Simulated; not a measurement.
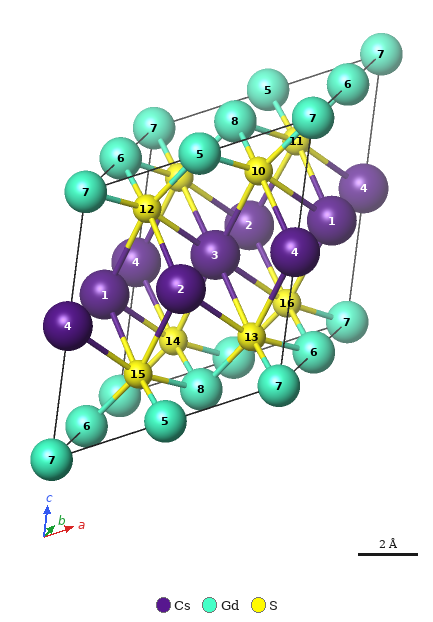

*The starting structure (ball-and-stick view of the cell of the calculation, set on other vectors, seen slightly off an axis; atoms are numbered from 1 in the order of the input). An atom can appear more than once, as a periodic image.*

## Geometry relaxation of CsGdS2 (part 1 of 3)

The run: geometry relaxation of CsGdS2 (16 atoms in the cell). Method and program: DFT PBE+U, scalar-relativistic, plane waves, PAW, Ueff = 6 eV on Gd f, spin-polarised.

The structure was built on a prototype by a generator; it need not be a known phase. It belongs to a series of runs on one base structure; here: the perfect supercell shaken and relaxed. Figures and captions count atoms from 1; the log counts them from 0 in places.

### Input file
```yaml
crystal:
  lattice:
    - [-8.3163345697, 0.0, 0.0]
    - [-4.1581672849, 7.2021570038, 0.0]
    - [-4.1581672849, 2.4007190013, -8.0649021982]
  atoms:
    - { symbol: Cs, position: [0.0068331747, 0.4931316055, 0.5074361299] }
    - { symbol: Cs, position: [-0.0024992202, -0.0061412655, 0.5018482341] }
    - { symbol: Cs, position: [0.5041826883, 0.4969392675, 0.4926829024] }
    - { symbol: Cs, position: [0.4923964379, 0.0062141225, 0.5006898981] }
    - { symbol: Gd, position: [0.5062746958, -0.0022739849, -0.0031441592], spin: 7.69 }
    - { symbol: Gd, position: [0.5068081782, 0.5011663225, -0.0038810778], spin: 7.69 }
    - { symbol: Gd, position: [-0.0002777464, -0.0003609804, 0.0016460968], spin: 7.69 }
    - { symbol: Gd, position: [0.0079056579, 0.5052488991, -0.0029590766], spin: 7.69 }
    - { symbol: S, position: [0.7653389536, 0.274699806, 0.1809595653] }
    - { symbol: S, position: [0.7700247519, 0.7738814686, 0.176055937] }
    - { symbol: S, position: [0.2817523877, 0.2640984351, 0.189878419] }
    - { symbol: S, position: [0.2825971852, 0.760245932, 0.1833621726] }
    - { symbol: S, position: [0.2267923908, 0.722548451, 0.8213991509] }
    - { symbol: S, position: [0.2337883184, 0.2231765358, 0.8191159042] }
    - { symbol: S, position: [0.7248828041, 0.7253875026, 0.8223913986] }
    - { symbol: S, position: [0.7356005054, 0.2239925482, 0.8156656217] }
basis:
  ecutwfc: 420
  xc_grid: 2
kpoints:
  mp_grid: { grid: [2, 2, 2], shift: [0.0, 0.0, 0.0] }
hamiltonian:
  xc: pbe
  hubbard: { sites: [{ species: Gd, l: f, u_eff: 6.0 }] }
scf:
  occupations: { method: gaussian, width: 0.02 }
  lower_state_search: "off"
output:
  forces: true
  stress: false
  eigenvalues: true
  populations: true
  hubbard: { sites: [{ species: Gd, l: f }] }
magnetization:
  spin_polarized: true
relax:
  adjacent_minimum: "off"
  f_tol: 0.03
  max_steps: 25
```

Run as:
```bash
dft run input.yaml --threads 8 --pin off --max-ram 14336MiB --backend cpu --events-out ev --progress --plain --runs-dir out
```

### The program's output
```
Cs: projections on atomic orbitals take those of the free atom [Kr 4d10] 5s2 5p6 6s1, of charge +0.00 (hamiltonian.pseudopotentials.projection_atoms); the dataset's partial waves leave at most 8.5e-6 of an orbital's norm unspanned inside its sphere
Gd: projections on atomic orbitals take those of the free atom [Kr 4d10] 4f7 5s2 5p6 5d1 6s2, of charge +0.00 (hamiltonian.pseudopotentials.projection_atoms); the dataset's partial waves leave at most 2.5e-4 of an orbital's norm unspanned inside its sphere
S: projections on atomic orbitals take those of the free atom [Ne] 3s2 3p4, of charge +0.00 (hamiltonian.pseudopotentials.projection_atoms); the dataset's partial waves leave at most 1.6e-7 of an orbital's norm unspanned inside its sphere
Engine: dft, aarch64-unknown-linux-gnu
Pseudopotentials: kind: paw
Pseudopotential: Cs, paw, valence charge 9, recommended cutoff 420 eV (normal), Cs.paw
Pseudopotential: Gd, paw, valence charge 18, recommended cutoff 420 eV (normal), Gd.paw
Pseudopotential: S, paw, valence charge 6, recommended cutoff 420 eV (normal), S.paw
Functional definition: PBE
  parameter kappa = 0.804
  parameter beta = 0.06672455060314922
  exchange = pbe_x(kappa = kappa, mu = beta*pi^2/3)
  correlation = pbe_c(beta = beta)
Crystal: 16 atoms, lattice volume = 483.052 Å³
Basis set: ecut = 420 eV, 9429 PW (Γ), exchange–correlation on 120×120×128 points (8 copies of the dense FFT grid, shifted against one another)
Bands: 113, of which v1, the nominal top of the filled ones, is band 78 counted from 1 (77 counted from 0)
Symmetry: 1 space group operations
Space group: P1 (ITA 1), of the structure as read, at distance tolerance 7.8e-5 Å
Magnetic group: BNS 1.1 (UNI 1), of the structure as read, at distance tolerance 7.8e-5 Å
k-points: 8
Non-local potential: Cs, projectors of the file, l = 0: 3, l = 1: 2, l = 2: 2, l = 3: 2
Non-local potential: Gd, projectors of the file, l = 0: 3, l = 1: 2, l = 2: 2, l = 3: 3
Non-local potential: S, projectors of the file, l = 0: 2, l = 1: 2, l = 2: 2
PAW form: soft (Blöchl's): semilocal exchange-correlation on the pseudo side does not see the compensation charge
PAW one-centre angular grid: Cs, 194 points (default); XC on 64 Gauss nodes
PAW one-centre angular grid: Gd, 590 points (default); XC on 64 Gauss nodes
PAW one-centre angular grid: S, 110 points (default); XC on 64 Gauss nodes
Initial density: superposition of atomic densities (chi_scale 0.1, normalization cell, long waves kept (reshape's long-wave potential 0.12 eV rms))
Starting moments: Σ|m| = 30.76 μB on 4 of 16 sites
Initial wavefunctions: pseudopotential atomic-orbital guess
Functional: x = pbe(κ = 0.804, μ = 0.2195149727645171), c = pbe(β = 0.06672455060314922)
iter 1 solved again at ethr=2.23e-3 eV; its pass at ethr=3.10e-3 eV (dr2=3.48e0 eV) is discarded
SCF iter   1: F=—  HF=-67244.227784 eV  |F-HF|=—  |Δ(HF+E_count)|=         —  Δρ=1.40e-1 (↑1.21e-1 ↓1.40e-1)  dr2=3.55e0  dr2_m=7.52e1  M=28.000 μB ∫|m|=30.092 μB  β_m=1.00  ethr=2.23e-3  ⟨swp⟩=1.8  Hψ=10189  notcnv=0
preconditioner: auto → Resta (q_TF=auto, 2.260 Å⁻¹)  ε∞=4.3  [insulator: Δε(μ)=1.560 eV  Ē_g=10.565 eV  σ=0.020 eV  W_gap=1.00  n_scr=94 (ndim 8)  ℏωp=19.1 eV  f_vac=0.000  D(μ)=0.00/eV (n_scr^D=0)  ε∞_Penn≈4.3]
spin=Collinear: Resta preconditioning applied to the charge; magnetization (m = ρ↑ − ρ↓) channel mixes plain (no charge-response kernel on spin).
SCF iter   2: F=—  HF=-67232.198940 eV  |F-HF|=—  |Δ(HF+E_count)|=    1.20e1  Δρ=1.71e-2 (↑9.63e-3 ↓1.71e-2)  dr2=1.68e0  dr2_m=4.18e-1  M=28.000 μB ∫|m|=29.169 μB  β_m=0.30  ethr=2.23e-3  ⟨swp⟩=3.5  Hψ=4797  notcnv=0  defer=104
SCF iter   3: F=—  HF=-67246.284742 eV  |F-HF|=—  |Δ(HF+E_count)|=    1.41e1  Δρ=9.02e-3 (↑9.02e-3 ↓8.23e-3)  dr2=1.65e-1  dr2_m=2.96e-1  M=28.000 μB ∫|m|=29.050 μB  β_m=1.00  ethr=1.08e-3  ⟨swp⟩=3.1  Hψ=3661  notcnv=0  defer=260
SCF iter   4: F=—  HF=-67251.109269 eV  |F-HF|=—  |Δ(HF+E_count)|=    4.82e0  Δρ=1.41e-3 (↑1.41e-3 ↓1.13e-3)  dr2=2.91e-2  dr2_m=9.75e-4  M=28.000 μB ∫|m|=28.827 μB  β_m=1.00  ethr=1.06e-4  ⟨swp⟩=4.4  Hψ=4352  notcnv=0  defer=269
SCF iter   5: F=—  HF=-67254.156408 eV  |F-HF|=—  |Δ(HF+E_count)|=    3.05e0  Δρ=1.13e-3 (↑1.13e-3 ↓1.01e-3)  dr2=9.60e-3  dr2_m=1.17e-3  M=28.000 μB ∫|m|=28.764 μB  β_m=0.30  ethr=1.86e-5  ⟨swp⟩=4.2  Hψ=4070  notcnv=0  defer=267
Mixer restart at iter 5: flushing history
spin-set hold released at iteration 5 (site moments contracting): the magnetisation degrees of freedom join the quasi-Newton model from the next iteration; the mixer history was flushed
SCF iter   6: F=—  HF=-67255.582549 eV  |F-HF|=—  |Δ(HF+E_count)|=    1.43e0  Δρ=1.20e-3 (↑8.90e-4 ↓1.20e-3)  dr2=6.98e-3  dr2_m=2.04e-3  M=28.000 μB ∫|m|=28.749 μB  β_m=0.65  ethr=6.15e-6  ⟨swp⟩=3.2  Hψ=3536  notcnv=0  defer=266
SCF iter   7: F=—  HF=-67256.984654 eV  |F-HF|=—  |Δ(HF+E_count)|=    1.40e0  Δρ=1.11e-3 (↑1.11e-3 ↓3.33e-4)  dr2=3.36e-3  dr2_m=2.19e-3  M=28.000 μB ∫|m|=28.718 μB  β_m=0.62  ethr=4.48e-6  ⟨swp⟩=5.6  Hψ=4843  notcnv=0  defer=262
SCF iter   8: F=—  HF=-67256.983041 eV  |F-HF|=—  |Δ(HF+E_count)|=   1.61e-3  Δρ=3.01e-4 (↑2.24e-4 ↓3.01e-4)  dr2=2.12e-4  dr2_m=2.81e-4  M=28.000 μB ∫|m|=28.721 μB  β_m=0.66  ethr=2.15e-6  ⟨swp⟩=4.2  Hψ=3687  notcnv=0  defer=256
SCF iter   9: F=—  HF=-67256.983454 eV  |F-HF|=—  |Δ(HF+E_count)|=   4.13e-4  Δρ=1.36e-4 (↑1.36e-4 ↓1.02e-4)  dr2=5.71e-5  dr2_m=5.55e-5  M=28.000 μB ∫|m|=28.722 μB  β_m=0.83  ethr=1.36e-7  ⟨swp⟩=2.5  Hψ=3547  notcnv=0  defer=256
SCF iter  10: F=—  HF=-67256.983605 eV  |F-HF|=—  |Δ(HF+E_count)|=   1.51e-4  Δρ=3.04e-5 (↑3.04e-5 ↓2.41e-5)  dr2=9.25e-6  dr2_m=2.11e-6  M=28.000 μB ∫|m|=28.722 μB  β_m=0.91  ethr=1.44e-8  ⟨swp⟩=15.4  Hψ=11008  notcnv=0
SCF iter  11: F=-67256.983628 eV  HF=-67256.983627 eV  |F-HF|=4.66e-7  |Δ(HF+E_count)|=   2.25e-5  Δρ=4.52e-6 (↑4.52e-6 ↓4.37e-6)  dr2=6.79e-7  dr2_m=1.17e-8  M=28.000 μB ∫|m|=28.722 μB  ethr=5.93e-9  ⟨swp⟩=4.8  Hψ=6465  notcnv=0
SCF 1 converged in 11 iterations: F = -67256.983628 eV  dr2 = 6.79e-7
  greatest PAW one-centre occupation: 0.999 electrons in one spin orbital (limit 2), on the Gd atom at site 5 (counted from 0), in its partial waves of l = 0
relax step   1: F+E_penalty+E_count = -67256.98362780 eV  Δ(F+E_penalty+E_count) = +0.000e0 eV  max|allowed force component| = 4.332e-1 eV/Å  Δτ_max = 0.0000 Å  (11 SCF iters, dr2 threshold 2.25e-5 eV, accepted)
Initial density: handed on by an earlier stage of this run
Starting moments: Σ|m| = 30.76 μB on 4 of 16 sites; this step starts from the density that it was given
Initial wavefunctions: those handed on with the density
iter 1 solved again at ethr=8.13e-5 eV; its pass at ethr=3.10e-3 eV (dr2=1.27e-1 eV) is discarded
SCF iter   1: F=—  HF=-67255.866883 eV  |F-HF|=—  |Δ(HF+E_count)|=         —  Δρ=2.96e-2 (↑2.46e-2 ↓2.96e-2)  dr2=1.26e-1  dr2_m=3.23e0  M=28.000 μB ∫|m|=28.738 μB  β_m=0.30  ethr=8.13e-5  ⟨swp⟩=2.2  Hψ=7238  notcnv=0  defer=251
preconditioner: auto → Resta (q_TF=auto, 2.260 Å⁻¹)  ε∞=4.5  [insulator: Δε(μ)=1.919 eV  Ē_g=9.723 eV  σ=0.020 eV  W_gap=1.00  n_scr=94 (ndim 8)  ℏωp=18.2 eV  f_vac=0.022  D(μ)=0.00/eV (n_scr^D=0)  ε∞_Penn≈4.5]
spin=Collinear: Resta preconditioning applied to the charge; magnetization (m = ρ↑ − ρ↓) channel mixes plain (no charge-response kernel on spin).
SCF iter   2: F=—  HF=-67256.418055 eV  |F-HF|=—  |Δ(HF+E_count)|=   5.51e-1  Δρ=2.13e-2 (↑1.80e-2 ↓2.13e-2)  dr2=5.87e-2  dr2_m=1.70e0  M=28.000 μB ∫|m|=28.738 μB  β_m=0.65  ethr=8.11e-5  ⟨swp⟩=3.4  Hψ=3430  notcnv=0  defer=251
SCF iter   3: F=—  HF=-67257.054281 eV  |F-HF|=—  |Δ(HF+E_count)|=   6.36e-1  Δρ=5.31e-4 (↑5.31e-4 ↓2.91e-4)  dr2=1.54e-3  dr2_m=4.35e-4  M=28.000 μB ∫|m|=28.741 μB  β_m=0.72  ethr=3.76e-5  ⟨swp⟩=4.4  Hψ=4868  notcnv=0  defer=254
SCF iter   4: F=—  HF=-67257.054072 eV  |F-HF|=—  |Δ(HF+E_count)|=   2.09e-4  Δρ=2.13e-4 (↑2.13e-4 ↓1.44e-4)  dr2=5.46e-4  dr2_m=3.98e-5  M=28.000 μB ∫|m|=28.742 μB  β_m=0.69  ethr=9.87e-7  ⟨swp⟩=3.2  Hψ=3862  notcnv=0  defer=252
SCF iter   5: F=—  HF=-67257.053853 eV  |F-HF|=—  |Δ(HF+E_count)|=   2.19e-4  Δρ=4.91e-5 (↑4.91e-5 ↓4.88e-5)  dr2=7.36e-5  dr2_m=2.29e-6  M=28.000 μB ∫|m|=28.742 μB  β_m=0.78  ethr=3.50e-7  ⟨swp⟩=3.2  Hψ=3534  notcnv=0  defer=253
SCF iter   6: F=—  HF=-67257.053883 eV  |F-HF|=—  |Δ(HF+E_count)|=   2.97e-5  Δρ=1.97e-5 (↑1.97e-5 ↓1.84e-5)  dr2=1.53e-5  dr2_m=8.41e-8  M=28.000 μB ∫|m|=28.743 μB  β_m=0.89  ethr=7.52e-9  ⟨swp⟩=15.1  Hψ=10507  notcnv=0
SCF iter   7: F=-67257.053895 eV  HF=-67257.053895 eV  |F-HF|=2.42e-7  |Δ(HF+E_count)|=   1.17e-5  Δρ=4.42e-6 (↑4.42e-6 ↓3.93e-6)  dr2=7.04e-7  dr2_m=5.98e-9  M=28.000 μB ∫|m|=28.743 μB  ethr=7.52e-9  ⟨swp⟩=5.8  Hψ=6447  notcnv=0
SCF 2 converged in 7 iterations: F = -67257.053895 eV  dr2 = 7.04e-7
  greatest PAW one-centre occupation: 0.999 electrons in one spin orbital (limit 2), on the Gd atom at site 7 (counted from 0), in its partial waves of l = 0
relax step   2: F+E_penalty+E_count = -67257.05389503 eV  Δ(F+E_penalty+E_count) = -7.027e-2 eV  max|allowed force component| = 4.569e-1 eV/Å  Δτ_max = 0.1371 Å  (7 SCF iters, dr2 threshold 1.17e-5 eV, accepted)
SCF iter   1: F=—  HF=-67256.732750 eV  |F-HF|=—  |Δ(HF+E_count)|=         —  Δρ=1.73e-2 (↑1.44e-2 ↓1.73e-2)  dr2=4.45e-2  dr2_m=1.11e0  M=28.000 μB ∫|m|=28.735 μB  β_m=0.30  ethr=2.35e-4  ⟨swp⟩=5.6  Hψ=4823  notcnv=0  defer=249
preconditioner: auto → Resta (q_TF=auto, 2.260 Å⁻¹)  ε∞=4.5  [insulator: Δε(μ)=1.939 eV  Ē_g=9.723 eV  σ=0.020 eV  W_gap=1.00  n_scr=94 (ndim 8)  ℏωp=18.2 eV  f_vac=0.023  D(μ)=0.00/eV (n_scr^D=0)  ε∞_Penn≈4.5]
spin=Collinear: Resta preconditioning applied to the charge; magnetization (m = ρ↑ − ρ↓) channel mixes plain (no charge-response kernel on spin).
SCF iter   2: F=—  HF=-67256.917271 eV  |F-HF|=—  |Δ(HF+E_count)|=   1.85e-1  Δρ=1.25e-2 (↑1.05e-2 ↓1.25e-2)  dr2=1.98e-2  dr2_m=5.81e-1  M=28.000 μB ∫|m|=28.734 μB  β_m=0.65  ethr=2.85e-5  ⟨swp⟩=2.9  Hψ=3689  notcnv=0  defer=251
SCF iter   3: F=—  HF=-67257.131854 eV  |F-HF|=—  |Δ(HF+E_count)|=   2.15e-1  Δρ=2.77e-4 (↑2.77e-4 ↓1.80e-4)  dr2=3.93e-4  dr2_m=1.62e-4  M=28.000 μB ∫|m|=28.731 μB  β_m=0.81  ethr=1.27e-5  ⟨swp⟩=3.8  Hψ=4245  notcnv=0  defer=251
SCF iter   4: F=—  HF=-67257.132187 eV  |F-HF|=—  |Δ(HF+E_count)|=   3.33e-4  Δρ=7.74e-5 (↑7.74e-5 ↓5.38e-5)  dr2=7.38e-5  dr2_m=5.33e-6  M=28.000 μB ∫|m|=28.730 μB  β_m=0.80  ethr=2.52e-7  ⟨swp⟩=2.0  Hψ=3265  notcnv=0  defer=251
SCF iter   5: F=—  HF=-67257.132175 eV  |F-HF|=—  |Δ(HF+E_count)|=   1.16e-5  Δρ=4.30e-5 (↑4.30e-5 ↓2.29e-5)  dr2=2.32e-5  dr2_m=1.08e-6  M=28.000 μB ∫|m|=28.730 μB  β_m=0.68  ethr=4.73e-8  ⟨swp⟩=2.5  Hψ=3180  notcnv=0  defer=251
SCF iter   6: F=-67257.132165 eV  HF=-67257.132163 eV  |F-HF|=2.18e-6  |Δ(HF+E_count)|=   1.22e-5  Δρ=1.00e-5 (↑1.00e-5 ↓9.32e-6)  dr2=3.08e-6  dr2_m=5.23e-8  M=28.000 μB ∫|m|=28.730 μB  ethr=8.36e-9  ⟨swp⟩=14.4  Hψ=9499  notcnv=0
SCF 3 converged in 6 iterations: F = -67257.132165 eV  dr2 = 3.08e-6
relax step   3: F+E_penalty+E_count = -67257.13216518 eV  Δ(F+E_penalty+E_count) = -7.827e-2 eV  max|allowed force component| = 6.146e-3 eV/Å  Δτ_max = 0.0745 Å  (6 SCF iters, dr2 threshold 1.30e-5 eV, accepted)
iter 1 solved again at ethr=1.98e-9 eV; its pass at ethr=3.10e-3 eV (dr2=3.08e-6 eV) is discarded
```

The PBE+U relaxation behind this (16 atoms in its input) took 68 s on 8 threads of Arm Neoverse N1, with a peak memory of 2.6 GiB. The host was shared, and the program was a development build.
